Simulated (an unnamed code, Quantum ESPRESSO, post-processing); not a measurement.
# 1T-ZrS2, layer by layer, part 8 of 8

Aim: screening, gap and ionisation potential of 1T-ZrS2 against the number of layers.

Quantum ESPRESSO 7.5; plane-wave DFT, PBE, GBRV ultrasoft pseudopotentials; geometry by the unnamed code with PAW datasets.

So far. Step 14 (Band structure, 2 layers: no field): Along this path the valence top lies at Γ and the conduction bottom at M. Step 20 (Electrostatic potential, 3 layers): The slope in the vacuum is 0.100 eV/Å for an applied 0.10 V/Å, as it should be.

**21. Band structure, 3 layers: no field**

n3.f0.bands.in

```
&control
  prefix = 'n3.f0.bands'
  outdir = './out'
  pseudo_dir = './pseudo'
  calculation = 'bands'
  tefield = .true.
  dipfield = .true.
/
&system
  ibrav = 0
  nat = 9
  ntyp = 2
  ecutwfc = 40
  ecutrho = 200
  occupations = 'smearing'
  smearing = 'fd'
  degauss = 0.004
  edir = 3
  emaxpos = 0.97
  eopreg = 0.04
  eamp = 0.0
  nbnd = 40
/
&electrons
  conv_thr = 1e-07
  mixing_beta = 0.4
  electron_maxstep = 120
  mixing_mode = 'local-TF'
/
ATOMIC_SPECIES
  S   32.0600  s_pbe_v1.4.uspp.F.UPF
  Zr  91.2240  zr_pbe_v1.uspp.F.UPF
CELL_PARAMETERS angstrom
  3.63912337853222 0.00000000000000 -0.00000000000000
  -1.81956168926611 3.15157329331475 -0.00000000000000
  -0.00000000000000 -0.00000000000000 33.05241239050000
ATOMIC_POSITIONS crystal
  S   0.666666666667 0.333333333333 0.282219521039
  Zr  0.000000000000 -0.000000000000 0.326474349448
  S   0.333333333333 0.666666666667 0.370633341485
  S   0.666666666667 0.333333333333 0.455858625895
  Zr  -0.000000000000 0.000000000000 0.499999617589
  S   0.333333333333 0.666666666667 0.544140772292
  S   0.666666666667 0.333333333333 0.629367065240
  Zr  -0.000000000000 0.000000000000 0.673525894886
  S   0.333333333333 0.666666666667 0.717780812125
K_POINTS crystal_b
4
  0.0000000000 0.0000000000 0.0000000000 12
  0.5000000000 0.0000000000 0.0000000000 12
  0.3333333333 0.3333333333 0.0000000000 12
  0.0000000000 0.0000000000 0.0000000000 1
```

Run with:

```console
cp -r out/n3.f0.save out/n3.f0.bands.save
cp out/n3.f0.xml out/n3.f0.bands.xml
OMP_NUM_THREADS=1 mpirun -n 4 pw.x -nk 4 -in n3.f0.bands.in > n3.f0.bands.out
```

What it wrote:

```text
[banner, memory and clock lines left out]
Program PWSCF v.7.5 starts

          URL

     Presently no symmetry can be used with electric field

     Atomic positions and unit cell read from directory:
     ./out/n3.f0.bands.save/

     G-vector sticks info

     bravais-lattice index     =            0
     lattice parameter (alat)  =       6.8769  a.u.
     unit-cell volume          =    2558.1379 (a.u.)^3
     number of atoms/cell      =            9
     number of atomic types    =            2
     number of electrons       =        72.00
     number of Kohn-Sham states=           40
     kinetic-energy cutoff     =      40.0000  Ry
     charge density cutoff     =     200.0000  Ry
     Exchange-correlation= SLA  PW   PBE  PBE
                           (   1   4   3   4   0   0   0)

     celldm(1)=   6.876947  celldm(2)=   0.000000  celldm(3)=   0.000000
     celldm(4)=   0.000000  celldm(5)=   0.000000  celldm(6)=   0.000000

     crystal axes: (cart. coord. in units of alat)
               a(1) = (   1.000000   0.000000  -0.000000 )
               a(2) = (  -0.500000   0.866025  -0.000000 )
               a(3) = (  -0.000000  -0.000000   9.082520 )

     reciprocal axes: (cart. coord. in units 2 pi/alat)
               b(1) = (  1.000000  0.577350  0.000000 )
               b(2) = (  0.000000  1.154701  0.000000 )
               b(3) = (  0.000000  0.000000  0.110102 )

     PseudoPot. # 1 for S  read from file:
     ./pseudo/s_pbe_v1.4.uspp.F.UPF
     Pseudo is Ultrasoft + core correction, Zval =  6.0
     Generated by new atomic code, or converted to UPF format
     Using radial grid of  907 points,  6 beta functions with:
                l(1) =   0
                l(2) =   0
                l(3) =   1
                l(4) =   1
                l(5) =   2
                l(6) =   2
     Q(r) pseudized with  8 coefficients,  rinner =    1.300   1.300   1.300
                                                       1.300   1.300

     PseudoPot. # 2 for Zr read from file:
     ./pseudo/zr_pbe_v1.uspp.F.UPF
     Pseudo is Ultrasoft + core correction, Zval = 12.0
     Generated by new atomic code, or converted to UPF format
     Using radial grid of  887 points,  6 beta functions with:
                l(1) =   0
                l(2) =   0
                l(3) =   1
                l(4) =   1
                l(5) =   2
                l(6) =   2
     Q(r) pseudized with  6 coefficients,  rinner =    1.200   1.200   1.200
                                                       1.200   1.200

     atomic species   valence    mass     pseudopotential
     S                 6.00    32.06000     S ( 1.00)
     Zr               12.00    91.22400     Zr( 1.00)

     No symmetry found

   Cartesian axes

     site n.     atom                  positions (alat units)
         1        S      tau(   1) = (   0.5000000   0.2886751   2.5632646  )
         2        Zr     tau(   2) = (   0.0000000   0.0000000   2.9652099  )
         3        S      tau(   3) = (  -0.0000000   0.5773503   3.3662849  )
         4        S      tau(   4) = (   0.5000000   0.2886751   4.1403453  )
         5        Zr     tau(   5) = (  -0.0000000   0.0000000   4.5412567  )
         6        S      tau(   6) = (  -0.0000000   0.5773503   4.9421697  )
         7        S      tau(   7) = (   0.5000000   0.2886751   5.7162392  )
         8        Zr     tau(   8) = (  -0.0000000   0.0000000   6.1173127  )
         9        S      tau(   9) = (  -0.0000000   0.5773503   6.5192589  )

     number of k points=    37  Fermi-Dirac smearing, width (Ry)=  0.0040
                       cart. coord. in units 2pi/alat
        k(    1) = (   0.0000000   0.0000000   0.0000000), wk =   0.0540541
        k(    2) = (   0.0416667   0.0240563   0.0000000), wk =   0.0540541
        k(    3) = (   0.0833333   0.0481125   0.0000000), wk =   0.0540541
        k(    4) = (   0.1250000   0.0721688   0.0000000), wk =   0.0540541
        k(    5) = (   0.1666667   0.0962250   0.0000000), wk =   0.0540541
        k(    6) = (   0.2083333   0.1202813   0.0000000), wk =   0.0540541
        k(    7) = (   0.2500000   0.1443376   0.0000000), wk =   0.0540541
        k(    8) = (   0.2916667   0.1683938   0.0000000), wk =   0.0540541
        k(    9) = (   0.3333333   0.1924501   0.0000000), wk =   0.0540541
        k(   10) = (   0.3750000   0.2165064   0.0000000), wk =   0.0540541
        k(   11) = (   0.4166667   0.2405626   0.0000000), wk =   0.0540541
        k(   12) = (   0.4583333   0.2646189   0.0000000), wk =   0.0540541
        k(   13) = (   0.5000000   0.2886751   0.0000000), wk =   0.0540541
        k(   14) = (   0.4861111   0.3127314   0.0000000), wk =   0.0540541
        k(   15) = (   0.4722222   0.3367877   0.0000000), wk =   0.0540541
        k(   16) = (   0.4583333   0.3608439   0.0000000), wk =   0.0540541
        k(   17) = (   0.4444444   0.3849002   0.0000000), wk =   0.0540541
        k(   18) = (   0.4305556   0.4089564   0.0000000), wk =   0.0540541
        k(   19) = (   0.4166667   0.4330127   0.0000000), wk =   0.0540541
        k(   20) = (   0.4027778   0.4570690   0.0000000), wk =   0.0540541
        k(   21) = (   0.3888889   0.4811252   0.0000000), wk =   0.0540541
        k(   22) = (   0.3750000   0.5051815   0.0000000), wk =   0.0540541
        k(   23) = (   0.3611111   0.5292377   0.0000000), wk =   0.0540541
        k(   24) = (   0.3472222   0.5532940   0.0000000), wk =   0.0540541
        k(   25) = (   0.3333333   0.5773503   0.0000000), wk =   0.0540541
        k(   26) = (   0.3055556   0.5292377   0.0000000), wk =   0.0540541
        k(   27) = (   0.2777778   0.4811252   0.0000000), wk =   0.0540541
        k(   28) = (   0.2500000   0.4330127   0.0000000), wk =   0.0540541
        k(   29) = (   0.2222222   0.3849002   0.0000000), wk =   0.0540541
        k(   30) = (   0.1944444   0.3367877   0.0000000), wk =   0.0540541
        k(   31) = (   0.1666667   0.2886751   0.0000000), wk =   0.0540541
        k(   32) = (   0.1388889   0.2405626   0.0000000), wk =   0.0540541
        k(   33) = (   0.1111111   0.1924501   0.0000000), wk =   0.0540541
        k(   34) = (   0.0833333   0.1443376   0.0000000), wk =   0.0540541
        k(   35) = (   0.0555556   0.0962250   0.0000000), wk =   0.0540541
        k(   36) = (   0.0277778   0.0481125   0.0000000), wk =   0.0540541
        k(   37) = (   0.0000000   0.0000000   0.0000000), wk =   0.0540541

     Dense  grid:   122297 G-vectors     FFT dimensions: (  32,  32, 288)

     Smooth grid:    87317 G-vectors     FFT dimensions: (  27,  27, 256)

     The potential is recalculated from file :
     ./out/n3.f0.bands.save/charge-density

[...]
-1.5604  -1.5164  -1.4195  -1.3869  -1.2940  -1.2449  -1.2147  -0.9979
    -0.8406  -0.5876  -0.4128  -0.2306   2.5228   2.6366   2.7335   4.1768

          k = 0.4028 0.4571 0.0000 ( 10951 PWs)   bands (ev):

   -47.9987 -47.9986 -47.9976 -26.1832 -26.1812 -26.1811 -26.0550 -26.0536
   -26.0536 -26.0270 -26.0251 -26.0250 -10.7167 -10.6621 -10.6350 -10.4045
   -10.3462 -10.3321  -3.1855  -3.1121  -3.1119  -2.5464  -2.4113  -2.3442
    -1.6158  -1.5939  -1.4952  -1.3804  -1.2998  -1.2453  -1.2204  -1.0953
    -0.9489  -0.5552  -0.4598  -0.3386   2.6884   2.7943   2.8834   4.1360

          k = 0.3889 0.4811 0.0000 ( 10937 PWs)   bands (ev):

   -47.9984 -47.9983 -47.9972 -26.1736 -26.1717 -26.1717 -26.0700 -26.0686
   -26.0685 -26.0261 -26.0242 -26.0241 -10.6730 -10.6232 -10.5994 -10.4217
   -10.3683 -10.3593  -3.0687  -3.0019  -2.9979  -2.5741  -2.4486  -2.3975
    -1.8037  -1.7308  -1.6386  -1.3379  -1.2737  -1.1981  -1.1929  -1.1172
    -0.9910  -0.5369  -0.5212  -0.4586   2.8549   2.9445   3.0130   4.0451

          k = 0.3750 0.5052 0.0000 ( 10957 PWs)   bands (ev):

   -47.9981 -47.9980 -47.9969 -26.1632 -26.1614 -26.1613 -26.0854 -26.0838
   -26.0838 -26.0253 -26.0234 -26.0233 -10.6289 -10.5851 -10.5654 -10.4407
   -10.3910 -10.3867  -2.9455  -2.8836  -2.8760  -2.5963  -2.4763  -2.4363
    -2.0048  -1.9106  -1.8087  -1.2718  -1.2300  -1.1686  -1.1442  -1.1027
    -0.9910  -0.5945  -0.5863  -0.5321   3.0176   3.0809   3.1154   3.9401

          k = 0.3611 0.5292 0.0000 ( 10933 PWs)   bands (ev):

   -47.9978 -47.9978 -47.9967 -26.1521 -26.1503 -26.1502 -26.1004 -26.0989
   -26.0988 -26.0246 -26.0227 -26.0227 -10.5863 -10.5505 -10.5356 -10.4619
   -10.4128 -10.4118  -2.8198  -2.7640  -2.7520  -2.6118  -2.4931  -2.4589
    -2.1938  -2.0921  -1.9764  -1.1956  -1.1896  -1.1519  -1.0880  -1.0748
    -0.9716  -0.7159  -0.6737  -0.5374   3.1634   3.1886   3.1924   3.8511

          k = 0.3472 0.5533 0.0000 ( 10925 PWs)   bands (ev):

   -47.9977 -47.9976 -47.9965 -26.1403 -26.1385 -26.1385 -26.1148 -26.1132
   -26.1131 -26.0242 -26.0223 -26.0222 -10.5473 -10.5236 -10.5147 -10.4865
   -10.4303 -10.4302  -2.7026  -2.6561  -2.6529  -2.6076  -2.5012  -2.4580
    -2.3542  -2.2558  -2.1143  -1.1597  -1.1441  -1.1160  -1.0469  -1.0403
    -0.9447  -0.8384  -0.7453  -0.5463   3.2183   3.2633   3.2822   3.8055

          k = 0.3333 0.5774 0.0000 ( 10929 PWs)   bands (ev):

   -47.9976 -47.9976 -47.9965 -26.1280 -26.1280 -26.1266 -26.1265 -26.1261
   -26.1260 -26.0240 -26.0222 -26.0221 -10.5144 -10.5143 -10.5103 -10.5102
   -10.4369 -10.4369  -2.6450  -2.6450  -2.5676  -2.5676  -2.5454  -2.4235
    -2.4235  -2.3586  -2.1741  -1.1446  -1.1446  -1.0660  -1.0274  -1.0274
    -0.9187  -0.9187  -0.7782  -0.5510   3.2288   3.2852   3.3211   3.8398

          k = 0.3056 0.5292 0.0000 ( 10927 PWs)   bands (ev):

   -47.9979 -47.9978 -47.9968 -26.1492 -26.1474 -26.1473 -26.1026 -26.1010
   -26.1010 -26.0247 -26.0229 -26.0228 -10.5745 -10.5430 -10.5191 -10.4765
   -10.4283 -10.4276  -2.7743  -2.7255  -2.7177  -2.6220  -2.4994  -2.4421
    -2.2507  -2.1344  -2.0027  -1.2114  -1.1814  -1.1803  -1.1215  -1.0174
    -0.8882  -0.7825  -0.6799  -0.5225   3.2024   3.2369   3.2461   3.6863

          k = 0.2778 0.4811 0.0000 ( 10951 PWs)   bands (ev):

   -47.9988 -47.9987 -47.9976 -26.1610 -26.1592 -26.1591 -26.0771 -26.0756
   -26.0755 -26.0270 -26.0251 -26.0251 -10.6335 -10.5929 -10.5347 -10.4850
   -10.4416 -10.4341  -2.8851  -2.8341  -2.8219  -2.6488  -2.4859  -2.3840
    -2.0120  -1.8748  -1.7386  -1.3295  -1.3042  -1.2461  -1.2088  -1.0547
    -0.8944  -0.5671  -0.5076  -0.4322   3.1313   3.1580   3.1601   3.5418

          k = 0.2500 0.4330 0.0000 ( 10939 PWs)   bands (ev):

   -48.0003 -48.0002 -47.9991 -26.1617 -26.1599 -26.1598 -26.0530 -26.0516
   -26.0515 -26.0303 -26.0284 -26.0284 -10.6900 -10.6621 -10.5419 -10.5236
   -10.4938 -10.4799  -2.8919  -2.8433  -2.8099  -2.6861  -2.4903  -2.3223
    -1.8368  -1.6657  -1.5176  -1.4203  -1.3519  -1.2740  -1.2505  -1.1184
    -0.9366  -0.3417  -0.3127  -0.2874   3.0380   3.0750   3.0930   3.4107

          k = 0.2222 0.3849 0.0000 ( 10959 PWs)   bands (ev):

   -48.0024 -48.0024 -48.0013 -26.1508 -26.1490 -26.1489 -26.0418 -26.0399
   -26.0398 -26.0241 -26.0228 -26.0227 -10.7740 -10.7542 -10.5822 -10.5793
   -10.5463 -10.5317  -2.8136  -2.7936  -2.6919  -2.6592  -2.5051  -2.2923
    -1.8523  -1.5809  -1.4621  -1.3937  -1.3251  -1.1918  -1.1803  -1.1155
    -0.9697  -0.1280  -0.1057  -0.0945   2.9308   2.9915   3.0458   3.2910

          k = 0.1944 0.3368 0.0000 ( 10949 PWs)   bands (ev):

   -48.0051 -48.0051 -48.0040 -26.1290 -26.1273 -26.1272 -26.0478 -26.0458
   -26.0458 -26.0044 -26.0032 -26.0031 -10.9291 -10.8551 -10.7117 -10.6490
   -10.5628 -10.5152  -2.8429  -2.6607  -2.5949  -2.4708  -2.3563  -2.2901
    -2.0354  -1.6775  -1.4571  -1.3773  -1.2422  -1.0436  -1.0114  -0.9771
    -0.9154   0.0670   0.1015   0.1183   2.8480   2.9255   3.0038   3.1849

          k = 0.1667 0.2887 0.0000 ( 10933 PWs)   bands (ev):

   -48.0082 -48.0081 -48.0071 -26.0984 -26.0968 -26.0967 -26.0566 -26.0545
   -26.0545 -25.9857 -25.9845 -25.9845 -11.1091 -11.0033 -10.8715 -10.6864
   -10.5615 -10.4879  -2.8589  -2.7382  -2.3637  -2.3619  -2.2308  -2.1565
    -2.0216  -1.8128  -1.5785  -1.3147  -1.1645  -0.9688  -0.7668  -0.7326
    -0.7076   0.1996   0.2853   0.3433   2.8110   2.8912   2.9679   3.0985

          k = 0.1389 0.2406 0.0000 ( 10889 PWs)   bands (ev):

   -48.0114 -48.0114 -48.0103 -26.0661 -26.0640 -26.0639 -26.0620 -26.0605
   -26.0604 -25.9696 -25.9685 -25.9684 -11.2951 -11.1721 -11.0422 -10.7029
   -10.5510 -10.4543  -2.8780  -2.8486  -2.3838  -2.3808  -2.0916  -2.0438
    -1.7796  -1.7606  -1.6826  -1.1672  -1.0491  -0.8928  -0.4791  -0.4219
    -0.4158   0.2319   0.4113   0.5571   2.8131   2.8820   2.9387   3.0222

          k = 0.1111 0.1925 0.0000 ( 10845 PWs)   bands (ev):

   -48.0146 -48.0145 -48.0135 -26.0754 -26.0732 -26.0731 -26.0238 -26.0225
   -26.0224 -25.9564 -25.9554 -25.9553 -11.4704 -11.3375 -11.2071 -10.7093
   -10.5359 -10.4189  -3.0609  -2.8488  -2.4119  -2.3800  -2.0517  -2.0300
    -1.7130  -1.6850  -1.6732  -0.7980  -0.7586  -0.6794  -0.1719  -0.0938
    -0.0829   0.1557   0.4496   0.7223   2.8273   2.8739   2.9023   2.9247

          k = 0.0833 0.1443 0.0000 ( 10825 PWs)   bands (ev):

   -48.0174 -48.0173 -48.0163 -26.0837 -26.0815 -26.0814 -25.9881 -25.9869
   -25.9868 -25.9462 -25.9452 -25.9452 -11.6215 -11.4826 -11.3517 -10.7109
   -10.5204 -10.3860  -3.2395  -2.9046  -2.4389  -2.2807  -2.0188  -2.0098
    -1.7355  -1.6983  -1.6966  -0.3496  -0.3249  -0.2569  -0.0573   0.1802
     0.2227   0.2554   0.4030   0.8108   2.7885   2.8146   2.8185   2.8352

          k = 0.0556 0.0962 0.0000 ( 10803 PWs)   bands (ev):

   -48.0195 -48.0195 -48.0185 -26.0902 -26.0879 -26.0879 -25.9590 -25.9579
   -25.9578 -25.9390 -25.9381 -25.9380 -11.7375 -11.5951 -11.4638 -10.7105
   -10.5072 -10.3595  -3.3822  -2.9867  -2.4950  -2.0959  -1.9424  -1.9361
    -1.7869  -1.7459  -1.7393  -0.3327   0.0515   0.1945   0.2394   0.3191
     0.4464   0.5308   0.5570   0.8238   2.6415   2.6690   2.6886   2.7209

          k = 0.0278 0.0481 0.0000 ( 10793 PWs)   bands (ev):

   -48.0209 -48.0208 -48.0198 -26.0944 -26.0921 -26.0920 -25.9399 -25.9389
   -25.9389 -25.9347 -25.9338 -25.9337 -11.8103 -11.6661 -11.5347 -10.7097
   -10.4984 -10.3424  -3.4729  -3.0499  -2.5469  -1.8977  -1.8646  -1.8482
    -1.8257  -1.7855  -1.7762  -0.5756   0.0774   0.5489   0.5921   0.6512
     0.6706   0.7369   0.7719   0.8019   2.5275   2.5512   2.5686   2.5727

          k = 0.0000 0.0000 0.0000 ( 10781 PWs)   bands (ev):

   -48.0214 -48.0213 -48.0203 -26.0958 -26.0935 -26.0934 -25.9333 -25.9333
   -25.9324 -25.9324 -25.9323 -25.9323 -11.8351 -11.6903 -11.5590 -10.7094
   -10.4954 -10.3364  -3.5040  -3.0730  -2.5669  -1.8441  -1.8441  -1.8009
    -1.8009  -1.7904  -1.7904  -0.6917   0.0323   0.7110   0.7110   0.7599
     0.8030   0.8030   0.8563   0.8563   2.4851   2.4851   2.5117   2.5117

     XML data file, pseudopotentials, collected wavefunctions

[key lines of the parts left out:]
Dipole field         -0.0000 Ry au,
```

Read from the output:

```
dipole along the normal              : 0 e·Å
valence top, on the run's zero       : 0.8563 eV
conduction bottom, on the run's zero : 1.832 eV
gap by band count                    : 0.9756 eV
```

Band numbers count within the set of bands kept for display. The electronic bands at the labelled points (eV, zero at the highest filled level of the SCF mesh; v1 is the highest filled band, c1 the lowest empty one):

```
point     v4     v3     v2     v1    c1    c2    c3    c4
    Γ  -0.05  -0.05   0.00   0.00  1.63  1.63  1.66  1.66
    M  -1.13  -0.97  -0.86  -0.79  0.98  1.06  1.11  3.43
    K  -1.78  -1.78  -1.63  -1.41  2.37  2.43  2.46  2.98
    Γ  -0.05  -0.05   0.00   0.00  1.63  1.63  1.66  1.66
```

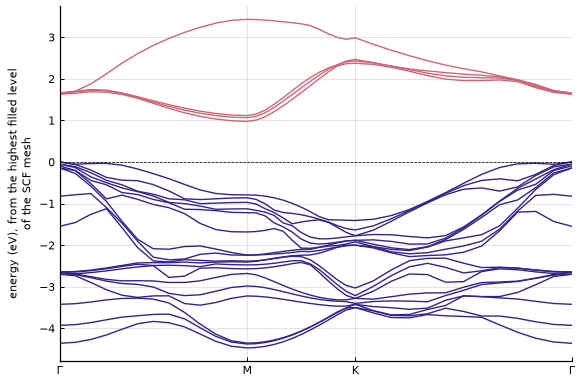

Electronic bands along the path; lines of filled and empty bands in two colours.

Along this path the valence top lies at Γ and the conduction bottom at M.

**22. Polarisability from the dipole between 0 and 0.1 V/A, 3 layers**

Numbers from this step:

| Property | Result |
| --- | --- |
| polarisability a cell | 13.16 Å³ |
| sheet polarisability 4πα/A | 14.42 Å |

Table of change of the potential energy, second field less first by z:

```
z (Å)  change of the potential energy, second field less first (eV)
    0                                                        -0.466
    2                                                        -0.731
    4                                                        -0.531
    6                                                        -0.331
    8                                                        -0.145
   10                                                       -0.0954
   12                                                       -0.0844
   14                                                       -0.0296
   16                                                      -0.00319
   18                                                       0.00701
   20                                                        0.0698
   22                                                        0.0877
   24                                                         0.101
   26                                                         0.228
   28                                                         0.426
   30                                                         0.626
   32                                                         0.826
```

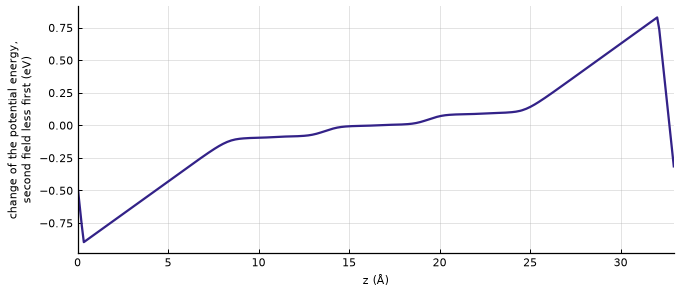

Change of the potential energy, second field less first, plotted against z.

**23. The series side by side**

All levels:

```
   level  sheet polarisability (Å)  gap without a field (eV)  vacuum over the valence top of the mesh (eV)
 1 layer                       4.7                     1.206                                         6.473
2 layers                     9.558                     1.015                                         6.382
3 layers                     14.42                    0.9756                                         6.375
```

**24. A check by hand**

From 2 to 3 layers, over the growth of the distance between the outermost mean planes: (14.424 − 9.558) Å / 5.739 Å = 0.848 = 1 − 1/ε, so ε = 6.6.

**25. Results**

* 4πα/A of 1 layer: 4.70 Å
* gap along the path, 1 layer: 1.21 eV
* Kohn-Sham ionisation potential, 1 layer: 6.47 eV
* 4πα/A of 2 layers: 9.56 Å
* gap along the path, 2 layers: 1.02 eV
* Kohn-Sham ionisation potential, 2 layers: 6.38 eV
* 4πα/A of 3 layers: 14.42 Å
* gap along the path, 3 layers: 0.98 eV
* Kohn-Sham ionisation potential, 3 layers: 6.38 eV

What this shows: The sheet polarisability 4πα/A grows as 4.70, 9.56 and 14.42 Å for 1, 2 and 3 layers (PBE, GBRV ultrasoft). The last layer adds 5.74 Å between the outermost mean planes and 4.87 Å of 4πα/A; 1 − 1/ε = 0.848 gives ε = 6.6 along the normal for the stacked crystal at this spacing. The gap runs 1.21, 1.02 and 0.98 eV. The single layer was relaxed under plain PBE (a = 3.686 Å), the stacks with a dispersion correction (a = 3.641 Å for two layers), so the first step mixes stacking with a strain of -1.2 %. The nearest atoms of neighbouring layers lie 3.51 Å apart. With 1 − 1/ε so near one, ε is touchy: 0.1 Å more spacing would give ε = 6.0. One stacking was chosen. The ions are clamped in the field. Semilocal gaps are too small and shrink less with thickness than quasiparticle gaps, which also feel the screening by neighbours. Spin-orbit coupling is left out; depending on the atoms that carry the levels of interest, it can split and shift them by tens to hundreds of meV.

[Logs are printed without paths, hosts, clocks, repeated set-up lines and the standing remarks that a program may print on its own settings, such as how far it seeks lower states.]

[Hosts, paths, dates, database ids (printed as entryN), source tags and the programs' standing remarks are cut or masked in the printed files.]

[Maps of the electrostatic potential energy from the unnamed code leave out the sawtooth potential of an applied field or a dipole correction, so their vacuum need not be flat; planar profiles and work functions include it.]
